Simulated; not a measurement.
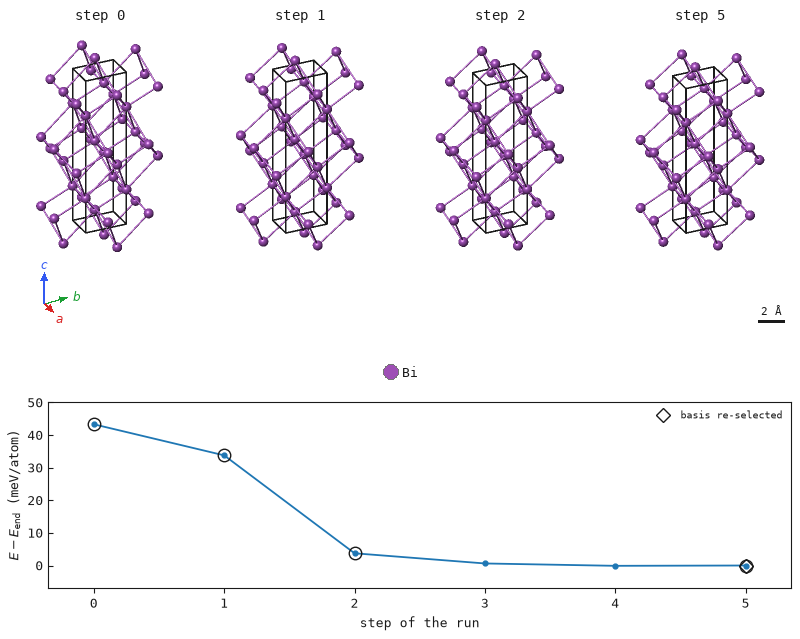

Frames of a relaxation of solid Bi (a generated structure, set up in R-3m) (coarse preliminary run), marked on the history of the run. A ball-and-stick model of the conventional cell (3 times the calculation's cell), seen slightly off an axis. Lengths and directions refer to the drawn axes.

Computed with an electronic-structure code, DFT PBE+D3(BJ), scalar-relativistic, plane waves, PAW.

Input
```yaml
crystal:
  lattice:
    - [2.225143128, 1.2846869839, 4.1262560148]
    - [-2.225143128, 1.2846869839, 4.1262560148]
    - [0.0, -2.5693739678, 4.1262560148]
  atoms:
    - { symbol: Bi, position: [0.22754, 0.22754, 0.22754] }
    - { symbol: Bi, position: [0.77246, 0.77246, 0.77246] }
basis:
  ecutwfc: 420
kpoints:
  mp_grid: { grid: [6, 6, 6] }
hamiltonian:
  xc: pbe
  dispersion: d3bj
scf:
  occupations: { method: gaussian, width: 0.1 }
output:
  forces: true
  stress: true
  eigenvalues: true
relax:
  adjacent_minimum: "off"
  f_tol: 0.05
  max_steps: 80
  cell: { stress_tol: 0.5 }
```

Run as
```bash
dft run input.yaml --threads 2 --pin off --max-ram 5632MiB --backend cpu --events-out ev --progress --plain --runs-dir out
```

Describe the path.

The energy falls by 43.3 meV per atom in 4 accepted moves (5 points after the start). The largest force component goes from 0.9 to 0.0031 eV/Å. Pressure: 2.02 GPa at the start and 0.00 GPa at the end. The SCF was repeated once at an unchanged geometry on a basis and grid sized afresh for the cell, which shifted the energy by 0.1 meV per atom at most. The largest moves relative to the cell, 0.092 Å, are those of Bi1 and Bi2. Bi1 goes along +c. The drawn cell changes as follows: a = b 4.450 → 4.527 Å (+1.7 %), c 12.379 → 11.785 Å (−4.8 %); the volume changes by −1.5 %. Among the contacts that change: Bi1–Bi2 3.669 → 3.489 Å, Bi1–Bi2 (another image) 2.979 → 3.074 Å. Among the angles between lasting bonds that change: Bi2–Bi1–Bi2 74.7° → 80.9°, Bi2–Bi1–Bi2 164.8° → 170.3°. The space group stays R-3m (No. 166). From step 0 to 1: Bi atoms move most (0.16 Å), volume +1.7 %, energy −9.5 meV per atom. From step 1 to 2: Bi atoms move most (0.05 Å), volume −1.5 %, energy −30.0 meV per atom. From step 2 to 5: volume −1.6 %, energy −3.8 meV per atom.

```tsv
step	E − E(0), meV/atom	largest force component, eV/Å	pressure, GPa	volume, Å³/atom	note
0	0.00	0.8954	2.02	35.386	
1	-9.53	0.5428	-2.27	35.972	
2	-39.56	0.1756	-0.87	35.431	
3	-42.69	0.0981	-0.12	34.827	
4	-43.41	0.0031	0.00	34.866	
5	-43.32	0.0031	0.00	34.866	same geometry, new basis
```

The PBE+D3(BJ) cell relaxation behind this (2 atoms in its input) took 9.9 s of wall time on 2 threads of Arm Neoverse V1, with a peak memory of 0.36 GiB. The host was shared, so the time is rough. The program was a development build.
